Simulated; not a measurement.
**Geometry relaxation of Si$_{2}$H$_{5}$**

The run: geometry relaxation of Si$_{2}$H$_{5}$, multiplicity 2. Method and program: B3LYP/def2-SVP, UKS.

Figures and captions count atoms from 1; the log counts them from 0 in places.

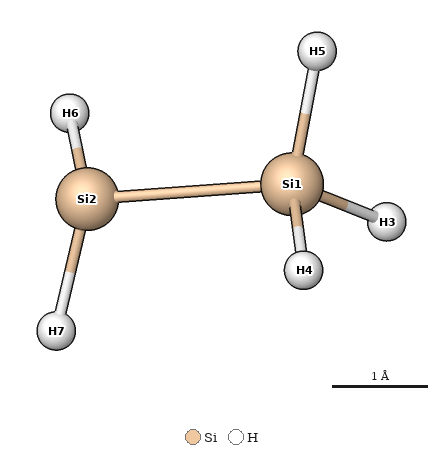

**Figure 1.** The input geometry (ball-and-stick view, seen at a tilt; atoms are numbered from 1 in the order of the input).

**Summary**

- outcome: converged
- total energy: −581.787633 hartree
- basis functions: 61
- largest force: 0.009 eV/Å
- ⟨S²⟩: 0.752
- SCF solution under orbital rotations: stable
- dipole moment: 0.04 D
- hardware: 1 thread of Arm Neoverse V2, 24 GiB of memory available, shared host
- wall time: 11 s
- peak memory: 0.14 GiB

**Input**
```yaml
basis:
  gaussian:
    orbitals: def2-SVP
crystal:
  periodic: [false, false, false]
  atoms:
    - {symbol: Si, position_ang: [-0.706500, 0.881800, -0.390300]}
    - {symbol: Si, position_ang: [0.573400, -0.938800, 0.325900]}
    - {symbol: H, position_ang: [-2.053000, 0.410100, -0.813000]}
    - {symbol: H, position_ang: [-0.034300, 1.540700, -1.540000]}
    - {symbol: H, position_ang: [-0.854500, 1.855700, 0.722100]}
    - {symbol: H, position_ang: [-0.041800, -1.622800, 1.491400]}
    - {symbol: H, position_ang: [0.777200, -1.930900, -0.759900]}
magnetization:
  spin_polarized: true
  initial_magnetization: 1
hamiltonian:
  xc: {name: B3LYP}
relax: {}
```

Launch command:
```bash
dft run job.yaml --threads 1 --pin off --max-ram 3480MiB --events-out events.jsonl --progress --plain --runs-dir runs
```

**What the program printed**
```
The last accepted step is kept in runs//last_step.txt (removed where the run ends without a failure and the disk answers)
Functional definition: B3LYP
  name "B3LYP"
  parameter a0 = 0.2
  parameter ax = 0.72
  parameter ac = 0.81
  exchange = (1 - a0 - ax)*slater_x + ax*b88_x + a0*exact_x
  correlation = (1 - ac)*vwn_rpa_c + ac*lyp_c
624 factors; integrals over basis functions are off by at most 1.6e-4 eV
mean field evaluation 1: about -15830.7300 eV, gradient 7.4e0 eV
mean field evaluation 2: about -15831.1569 eV, gradient 3.0e0 eV
mean field evaluation 4: about -15831.2376 eV, gradient 1.5e-1 eV
mean field evaluation 8: about -15831.2361 eV, gradient 4.8e-3 eV
mean field -15831.23613781 eV, -581.7871972672 hartree, gradient 1.9e-5 eV, S^2 0.752271; 0 other end points of the search recorded, 0 dependent functions left out
the calculation of the forces begins
reference -15831.23637935 eV, -581.7872061435 hartree; 17, 16 occupied and 44, 45 virtual orbitals, 624 factors
relax step   1: F+E_penalty+E_count = -15831.23613781 eV  Δ(F+E_penalty+E_count) = +0.000e0 eV  max|allowed force component| = 1.976e-1 eV/Å  Δτ_max = 0.0000 Å  (23 SCF iters, accepted)
these checks for a lower state are left out or cut short: starts, cluster_reference, orbital_swaps, neighbouring_geometries, increment
624 factors; integrals over basis functions are off by at most 1.6e-4 eV
mean field evaluation 16: about -15831.2473 eV, gradient 7.3e-3 eV
mean field -15831.24547684 eV, -581.7875404704 hartree, gradient 2.6e-5 eV, S^2 0.752391; 0 other end points of the search recorded, 0 dependent functions left out
the calculation of the forces begins
reference -15831.24572014 eV, -581.7875494113 hartree; 17, 16 occupied and 44, 45 virtual orbitals, 624 factors
relax step   2: F+E_penalty+E_count = -15831.24547684 eV  Δ(F+E_penalty+E_count) = -9.339e-3 eV  max|allowed force component| = 5.386e-2 eV/Å  Δτ_max = 0.0532 Å  (23 SCF iters, accepted)
these checks for a lower state are left out or cut short: starts, cluster_reference, orbital_swaps, neighbouring_geometries, increment
624 factors; integrals over basis functions are off by at most 1.6e-4 eV
mean field -15831.24738189 eV, -581.7876104796 hartree, gradient 1.2e-5 eV, S^2 0.752383; 0 other end points of the search recorded, 0 dependent functions left out
the calculation of the forces begins
reference -15831.24762520 eV, -581.7876194210 hartree; 17, 16 occupied and 44, 45 virtual orbitals, 624 factors
relax step   3: F+E_penalty+E_count = -15831.24738189 eV  Δ(F+E_penalty+E_count) = -1.905e-3 eV  max|allowed force component| = 3.604e-2 eV/Å  Δτ_max = 0.0254 Å  (24 SCF iters, accepted)
these checks for a lower state are left out or cut short: starts, cluster_reference, orbital_swaps, neighbouring_geometries, increment
624 factors; integrals over basis functions are off by at most 1.6e-4 eV
mean field -15831.24762865 eV, -581.7876195478 hartree, gradient 1.3e-5 eV, S^2 0.752404; 0 other end points of the search recorded, 0 dependent functions left out
the calculation of the forces begins
reference -15831.24787187 eV, -581.7876284861 hartree; 17, 16 occupied and 44, 45 virtual orbitals, 624 factors
relax step   4: F+E_penalty+E_count = -15831.24762865 eV  Δ(F+E_penalty+E_count) = -2.468e-4 eV  max|allowed force component| = 2.653e-2 eV/Å  Δτ_max = 0.0054 Å  (21 SCF iters, accepted)
these checks for a lower state are left out or cut short: starts, cluster_reference, orbital_swaps, neighbouring_geometries, increment
624 factors; integrals over basis functions are off by at most 1.6e-4 eV
mean field evaluation 32: about -15831.2475 eV, gradient 1.5e-1 eV
mean field -15831.24774265 eV, -581.7876237374 hartree, gradient 1.2e-5 eV, S^2 0.752414; 0 other end points of the search recorded, 0 dependent functions left out
the calculation of the forces begins
reference -15831.24798583 eV, -581.7876326739 hartree; 17, 16 occupied and 44, 45 virtual orbitals, 624 factors
relax step   5: F+E_penalty+E_count = -15831.24774265 eV  Δ(F+E_penalty+E_count) = -1.140e-4 eV  max|allowed force component| = 8.098e-3 eV/Å  Δτ_max = 0.0083 Å  (22 SCF iters, accepted)
```

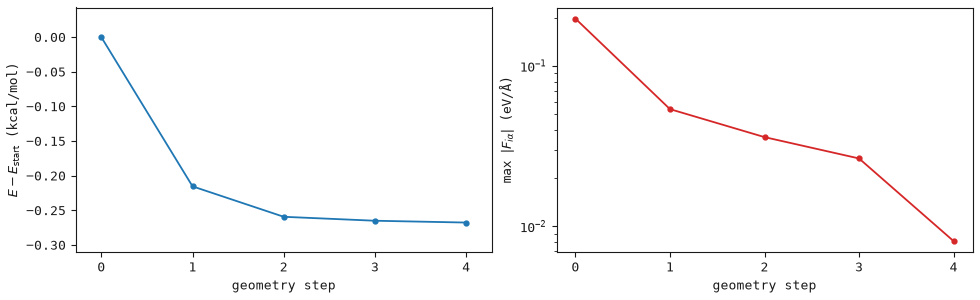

**Figure 2.** Progress of the relaxation, step by step (the first geometry is step 0 here and step 1 in the log).

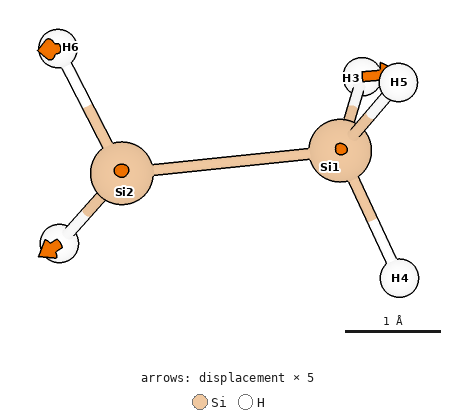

**Figure 3.** The starting structure with the displacements as orange arrows, magnified 5 times (ball-and-stick view, seen at a tilt). The two geometries are laid on each other by the best rigid fit. The atom that moves furthest after the best rigid fit is H3 (0.090 Å). Largest moves by element: H 0.090 Å, Si 0.029 Å. Distances before and after: Si2–H6 1.485 → 1.495 Å, Si1–H3 1.488 → 1.497 Å, Si1–Si2 2.338 → 2.345 Å, Si1–H4 1.486 → 1.493 Å. Among the angles that change: Si2–Si1–H3 109.6° → 112.5°, Si1–Si2–H6 111.9° → 114.0°. After 4 geometry steps the energy has fallen by 0.27 kcal/mol. The largest force component goes from 0.2 to 0.0081 eV/Å. (Atoms are counted from 1 in the order of the input.)

```
624 factors; integrals over basis functions are off by at most 1.6e-4 eV
mean field -15831.24774265 eV, -581.7876237374 hartree, gradient 1.2e-5 eV, S^2 0.752414; 1 other end points of the search recorded, 0 dependent functions left out
the calculation of the forces begins
reference -15831.24798583 eV, -581.7876326739 hartree; 17, 16 occupied and 44, 45 virtual orbitals, 624 factors
Total energy: -15831.24798583 eV, -581.7876326739 hartree
Atom 0 at    -0.726412     0.877964    -0.397241 Å, force    -0.005483     0.001641    -0.002226 eV/Å
Atom 1 at     0.549427    -0.954153     0.318925 Å, force     0.002054    -0.008098     0.001806 eV/Å
Atom 2 at    -2.100102     0.481953    -0.840153 Å, force     0.004796     0.003062     0.001257 eV/Å
Atom 3 at    -0.033084     1.540319    -1.541128 Å, force    -0.001677    -0.000879     0.001933 eV/Å
Atom 4 at    -0.854202     1.854406     0.724423 Å, force    -0.000197    -0.001582    -0.002231 eV/Å
Atom 5 at    -0.001984    -1.645752     1.524775 Å, force     0.000652     0.002837    -0.001188 eV/Å
Atom 6 at     0.826856    -1.958936    -0.753400 Å, force    -0.000145     0.003019     0.000648 eV/Å
Dipole moment:    -0.003923     0.006686    -0.002311 e Å
```

**Trajectory as extended XYZ (Å, eV, eV/Å), 5 frames, from step=1 to step=5**
```
7
Properties=species:S:1:pos:R:3:forces:R:3 step=1 energy=-15831.23614
Si   -0.7065    0.8818   -0.3903    0.1080  -0.0700   0.0487
Si    0.5734   -0.9388    0.3259    0.0012   0.1292  -0.0178
H    -2.0530    0.4101   -0.8130   -0.1550   0.0262  -0.0594
H    -0.0343    1.5407   -1.5400    0.0218   0.0722  -0.0917
H    -0.8545    1.8557    0.7221   -0.0348   0.0931   0.0641
H    -0.0418   -1.6228    1.4914   -0.0325  -0.1019   0.1976
H     0.7772   -1.9309   -0.7599    0.0913  -0.1489  -0.1414
7
Properties=species:S:1:pos:R:3:forces:R:3 step=2 energy=-15831.24548
Si   -0.7097    0.8841   -0.3919   -0.0520  -0.0440  -0.0134
Si    0.5592   -0.9589    0.3234    0.0048   0.0539  -0.0060
H    -2.0745    0.4566   -0.8272   -0.0379   0.0017  -0.0140
H    -0.0461    1.5569   -1.5446    0.0520  -0.0100  -0.0168
H    -0.8650    1.8710    0.7143    0.0289  -0.0014   0.0481
H    -0.0150   -1.6513    1.5168   -0.0065   0.0032   0.0244
H     0.8116   -1.9626   -0.7547    0.0107  -0.0033  -0.0224
7
Properties=species:S:1:pos:R:3:forces:R:3 step=3 energy=-15831.24738
Si   -0.7207    0.8798   -0.3954   -0.0174  -0.0216  -0.0034
Si    0.5574   -0.9553    0.3221   -0.0360   0.0064  -0.0144
H    -2.0928    0.4720   -0.8359    0.0182   0.0077   0.0055
H    -0.0361    1.5441   -1.5435    0.0049  -0.0036   0.0090
H    -0.8576    1.8589    0.7231    0.0092  -0.0053  -0.0025
H    -0.0098   -1.6454    1.5233    0.0175   0.0057  -0.0164
H     0.8202   -1.9583   -0.7575    0.0036   0.0108   0.0221
7
Properties=species:S:1:pos:R:3:forces:R:3 step=4 energy=-15831.24763
Si   -0.7222    0.8782   -0.3957   -0.0265   0.0038  -0.0101
Si    0.5524   -0.9550    0.3202   -0.0029  -0.0049  -0.0006
H    -2.0949    0.4761   -0.8374    0.0067   0.0033   0.0019
H    -0.0351    1.5421   -1.5424    0.0064  -0.0023   0.0050
H    -0.8564    1.8565    0.7235    0.0078  -0.0030   0.0010
H    -0.0067   -1.6444    1.5244    0.0083   0.0002  -0.0097
H     0.8233   -1.9577   -0.7565    0.0002   0.0030   0.0125
7
Properties=species:S:1:pos:R:3:forces:R:3 step=5 energy=-15831.24774
Si   -0.7264    0.8780   -0.3972   -0.0055   0.0016  -0.0022
Si    0.5494   -0.9542    0.3189    0.0021  -0.0081   0.0018
H    -2.1001    0.4820   -0.8402    0.0048   0.0031   0.0013
H    -0.0331    1.5403   -1.5411   -0.0017  -0.0009   0.0019
H    -0.8542    1.8544    0.7244   -0.0002  -0.0016  -0.0022
H    -0.0020   -1.6458    1.5248    0.0007   0.0028  -0.0012
H     0.8269   -1.9589   -0.7534   -0.0001   0.0030   0.0006
```

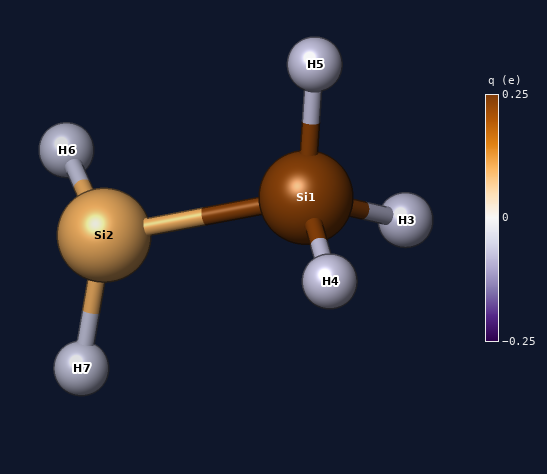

**Figure 4.** Mulliken charges, as the colour of each atom (ball-and-stick view, seen at a tilt; atoms are numbered from 1 in the order of the input). By element: Si +0.10 to +0.24 and H −0.07 to −0.06 e.
